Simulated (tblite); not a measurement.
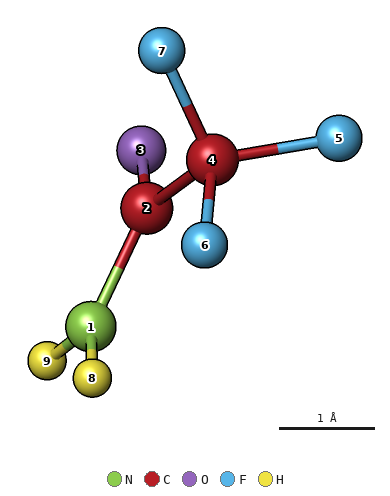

Figure 1. The structure as given in the input (ball-and-stick view, seen at a tilt; atoms are numbered from 1 in the order of the input).

**Geometry relaxation, with input and output: C$_{2}$H$_{2}$F$_{3}$NO**

The run: geometry relaxation of C$_{2}$H$_{2}$F$_{3}$NO (CF3C(O)NH2). Method and program: GFN2-xTB geometry optimisation, gas phase (tblite 0.8.0).

## Input
```
{"job": {"xc": "GFN2-xTB", "basis": "xTB", "kind": "relax"}, "charge": 0, "multiplicity": 1}
N      1.406600    -0.155600    -0.080500
C      0.230900     0.156100     0.586500
O      0.313600     0.485100     1.781700
C     -1.079300     0.047000    -0.218500
F     -1.942600    -0.871400     0.326400
F     -0.854100    -0.356800    -1.500600
F     -1.746500     1.224800    -0.292400
H      1.404300    -0.430900    -1.048700
H      2.280700    -0.092300     0.421100
```

The first line tells a small driver script what to run in tblite; the rest is the geometry in Å.

Machine: 1 CPU thread, shared host.

Run as:
```bash
OMP_NUM_THREADS=1 python <driver script> task.json out
```

## Output
```
step      E/eV     max force
  0    -720.46062    3.606
  1    -720.58977    3.025
  2    -720.64573    1.138
  3    -720.66258    0.483
  4    -720.67207    0.312
  5    -720.68193    0.254
  6    -720.68587    0.190
  7    -720.69006    0.157
  8    -720.69179    0.159
  9    -720.69253    0.093
 10    -720.69299    0.065
 11    -720.69358    0.088
 12    -720.69410    0.102
 13    -720.69444    0.066
 14    -720.69460    0.048
 15    -720.69471    0.044
 16    -720.69482    0.039
 17    -720.69482    0.039
 18    -720.69487    0.036
 19    -720.69495    0.035
 20    -720.69498    0.026
 21    -720.69505    0.037
 22    -720.69509    0.028
 23    -720.69513    0.017
 24    -720.69514    0.016
 25    -720.69516    0.013
 26    -720.69517    0.011
 27    -720.69518    0.009
 28    -720.69519    0.007
 29    -720.69519    0.007
 30    -720.69519    0.007
 31    -720.69519    0.005
 32    -720.69520    0.004
```

## Trajectory as extended XYZ (Å, eV, eV/Å), 12 frames, from step=0 to step=32
```
9
Properties=species:S:1:pos:R:3:forces:R:3 step=0 energy=-720.46062
N     1.4066   -0.1556   -0.0805   -1.8870   0.2490   0.1230
C     0.2309    0.1561    0.5865    2.7020   0.3250   2.3650
O     0.3136    0.4851    1.7817   -1.0420  -0.6250  -2.6910
C    -1.0793    0.0470   -0.2185   -0.8970  -0.2570  -0.1580
F    -1.9426   -0.8714    0.3264    0.9010   0.8980  -0.4950
F    -0.8541   -0.3568   -1.5006   -0.1150   0.2480   0.7710
F    -1.7465    1.2248   -0.2924    0.5440  -0.8540   0.0870
H     1.4043   -0.4309   -1.0487    0.0640  -0.0100  -0.0180
H     2.2807   -0.0923    0.4211   -0.2700   0.0260   0.0150
9
Properties=species:S:1:pos:R:3:forces:R:3 step=2 energy=-720.64573
N     1.3780   -0.1519   -0.0798    0.7300  -0.1670  -0.3960
C     0.2788    0.1531    0.5994   -0.6060   0.2720   0.9240
O     0.2908    0.4831    1.7634   -0.4050  -0.1160  -0.6250
C    -1.0908    0.0417   -0.2191    0.5840   0.0100   0.2340
F    -1.9243   -0.8534    0.3168    0.1670   0.0870   0.0140
F    -0.8563   -0.3520   -1.4856    0.0070  -0.0090  -0.0190
F    -1.7355    1.2082   -0.2904    0.1470  -0.0750   0.0740
H     1.4042   -0.4305   -1.0477   -0.1280   0.0140   0.0040
H     2.2688   -0.0922    0.4178   -0.4960  -0.0150  -0.2110
9
Properties=species:S:1:pos:R:3:forces:R:3 step=5 energy=-720.68193
N     1.3767   -0.1534   -0.0898   -0.0140   0.0200   0.0640
C     0.2728    0.1527    0.6078   -0.1050  -0.0390  -0.2280
O     0.2576    0.4864    1.7581   -0.1040   0.0680   0.2080
C    -1.0614    0.0410   -0.2105   -0.1010  -0.0190  -0.1160
F    -1.9064   -0.8456    0.3189    0.1210  -0.0850   0.1290
F    -0.8525   -0.3514   -1.4818    0.1390  -0.0270  -0.0520
F    -1.7188    1.2008   -0.2829    0.1710   0.0980   0.0810
H     1.3948   -0.4317   -1.0551   -0.1290  -0.0030  -0.0460
H     2.2508   -0.0928    0.4101    0.0220  -0.0130  -0.0400
9
Properties=species:S:1:pos:R:3:forces:R:3 step=8 energy=-720.69179
N     1.3692   -0.1522   -0.0905    0.0300  -0.0060  -0.0070
C     0.2647    0.1528    0.6055    0.0110   0.0280   0.0630
O     0.2303    0.4898    1.7584    0.0270  -0.0240  -0.0680
C    -1.0544    0.0384   -0.2152   -0.0190  -0.0110   0.0010
F    -1.8859   -0.8501    0.3310   -0.0010  -0.0500  -0.0160
F    -0.8383   -0.3537   -1.4851   -0.0070  -0.0090  -0.0270
F    -1.6945    1.2068   -0.2724    0.0110   0.0420  -0.0320
H     1.3763   -0.4315   -1.0598   -0.0980   0.0410   0.1180
H     2.2462   -0.0944    0.4030    0.0460  -0.0110  -0.0330
9
Properties=species:S:1:pos:R:3:forces:R:3 step=11 energy=-720.69358
N     1.3703   -0.1512   -0.0865   -0.0160   0.0080   0.0160
C     0.2651    0.1539    0.6066    0.0160  -0.0120   0.0070
O     0.2300    0.4896    1.7580   -0.0150   0.0290   0.0820
C    -1.0553    0.0374   -0.2167    0.0430   0.0050   0.0010
F    -1.8833   -0.8552    0.3300    0.0010   0.0300  -0.0450
F    -0.8377   -0.3547   -1.4876   -0.0210   0.0050   0.0150
F    -1.6899    1.2104   -0.2748   -0.0040  -0.0520  -0.0200
H     1.3628   -0.4283   -1.0525   -0.0390  -0.0100  -0.0450
H     2.2517   -0.0959    0.3984    0.0360  -0.0030  -0.0100
9
Properties=species:S:1:pos:R:3:forces:R:3 step=14 energy=-720.69460
N     1.3705   -0.1502   -0.0834   -0.0070  -0.0030  -0.0100
C     0.2670    0.1546    0.6120   -0.0020   0.0060   0.0240
O     0.2264    0.4919    1.7632    0.0030   0.0050   0.0200
C    -1.0505    0.0369   -0.2171   -0.0120  -0.0020  -0.0040
F    -1.8806   -0.8559    0.3248   -0.0160   0.0030   0.0050
F    -0.8383   -0.3551   -1.4884    0.0470  -0.0040  -0.0070
F    -1.6863    1.2080   -0.2783   -0.0150   0.0030   0.0030
H     1.3475   -0.4267   -1.0504    0.0050  -0.0040  -0.0080
H     2.2579   -0.0976    0.3923   -0.0050  -0.0040  -0.0240
9
Properties=species:S:1:pos:R:3:forces:R:3 step=17 energy=-720.69482
N     1.3697   -0.1501   -0.0835   -0.0090   0.0000   0.0030
C     0.2673    0.1550    0.6146   -0.0080   0.0040   0.0000
O     0.2261    0.4928    1.7659    0.0140  -0.0110  -0.0280
C    -1.0502    0.0367   -0.2173   -0.0040   0.0020   0.0130
F    -1.8815   -0.8553    0.3240   -0.0090  -0.0060  -0.0020
F    -0.8350   -0.3553   -1.4887    0.0350   0.0030   0.0180
F    -1.6871    1.2072   -0.2788   -0.0060   0.0060  -0.0060
H     1.3457   -0.4269   -1.0511   -0.0020   0.0050   0.0240
H     2.2587   -0.0981    0.3897   -0.0110  -0.0030  -0.0230
9
Properties=species:S:1:pos:R:3:forces:R:3 step=20 energy=-720.69498
N     1.3688   -0.1501   -0.0833   -0.0050  -0.0010  -0.0060
C     0.2665    0.1551    0.6141    0.0000   0.0000   0.0090
O     0.2272    0.4922    1.7651    0.0010   0.0070   0.0250
C    -1.0507    0.0369   -0.2164   -0.0020   0.0020  -0.0010
F    -1.8822   -0.8557    0.3237   -0.0050   0.0030  -0.0060
F    -0.8318   -0.3550   -1.4871    0.0180   0.0000   0.0040
F    -1.6877    1.2075   -0.2793   -0.0060  -0.0040  -0.0040
H     1.3454   -0.4267   -1.0499   -0.0070  -0.0070  -0.0230
H     2.2581   -0.0983    0.3880    0.0060   0.0020   0.0000
9
Properties=species:S:1:pos:R:3:forces:R:3 step=23 energy=-720.69513
N     1.3672   -0.1504   -0.0841   -0.0010   0.0010   0.0020
C     0.2660    0.1555    0.6159    0.0130  -0.0020   0.0010
O     0.2288    0.4925    1.7672    0.0040   0.0010   0.0060
C    -1.0511    0.0374   -0.2152    0.0110  -0.0010   0.0030
F    -1.8839   -0.8556    0.3221    0.0010   0.0020  -0.0080
F    -0.8255   -0.3548   -1.4847   -0.0060  -0.0010  -0.0050
F    -1.6893    1.2070   -0.2807    0.0000  -0.0040  -0.0050
H     1.3437   -0.4274   -1.0514   -0.0130   0.0030   0.0110
H     2.2576   -0.0982    0.3857   -0.0080   0.0010  -0.0050
9
Properties=species:S:1:pos:R:3:forces:R:3 step=26 energy=-720.69517
N     1.3667   -0.1503   -0.0841    0.0010   0.0010   0.0040
C     0.2667    0.1556    0.6170   -0.0100   0.0030   0.0040
O     0.2298    0.4927    1.7683    0.0040  -0.0020  -0.0040
C    -1.0503    0.0374   -0.2149   -0.0060  -0.0010  -0.0050
F    -1.8842   -0.8555    0.3208    0.0040  -0.0040   0.0010
F    -0.8244   -0.3548   -1.4845    0.0010   0.0000  -0.0010
F    -1.6895    1.2064   -0.2816    0.0070   0.0020  -0.0010
H     1.3416   -0.4273   -1.0511   -0.0100   0.0000   0.0000
H     2.2572   -0.0981    0.3849    0.0100   0.0000   0.0010
9
Properties=species:S:1:pos:R:3:forces:R:3 step=29 energy=-720.69519
N     1.3664   -0.1501   -0.0837    0.0000   0.0000  -0.0010
C     0.2665    0.1558    0.6176    0.0030  -0.0010  -0.0010
O     0.2305    0.4927    1.7689   -0.0070   0.0010   0.0020
C    -1.0502    0.0373   -0.2150    0.0000   0.0000   0.0010
F    -1.8839   -0.8559    0.3201    0.0010  -0.0030   0.0020
F    -0.8236   -0.3549   -1.4846    0.0020   0.0000   0.0000
F    -1.6889    1.2064   -0.2822    0.0020   0.0030   0.0010
H     1.3391   -0.4272   -1.0506   -0.0010  -0.0010   0.0000
H     2.2577   -0.0981    0.3842    0.0010   0.0000  -0.0030
9
Properties=species:S:1:pos:R:3:forces:R:3 step=32 energy=-720.69520
N     1.3664   -0.1501   -0.0836   -0.0010   0.0010   0.0010
C     0.2666    0.1558    0.6178   -0.0020   0.0000   0.0010
O     0.2298    0.4928    1.7691   -0.0020   0.0000  -0.0020
C    -1.0501    0.0373   -0.2150    0.0040   0.0000   0.0010
F    -1.8837   -0.8562    0.3202    0.0010   0.0030  -0.0010
F    -0.8232   -0.3549   -1.4846   -0.0010   0.0000   0.0010
F    -1.6886    1.2067   -0.2823    0.0010  -0.0030   0.0010
H     1.3384   -0.4273   -1.0505    0.0000   0.0000   0.0010
H     2.2580   -0.0981    0.3837   -0.0010   0.0000  -0.0030
```

## Summary

| quantity | value |
| --- | --- |
| outcome | converged |
| total energy | −720.6952 eV |
| peak memory | 0.18 GiB |

The GFN2-xTB geometry optimisation behind this (9 atoms in its input) took 0.1 s of wall time on one thread of AMD EPYC 9R14. The machine was shared with other jobs.
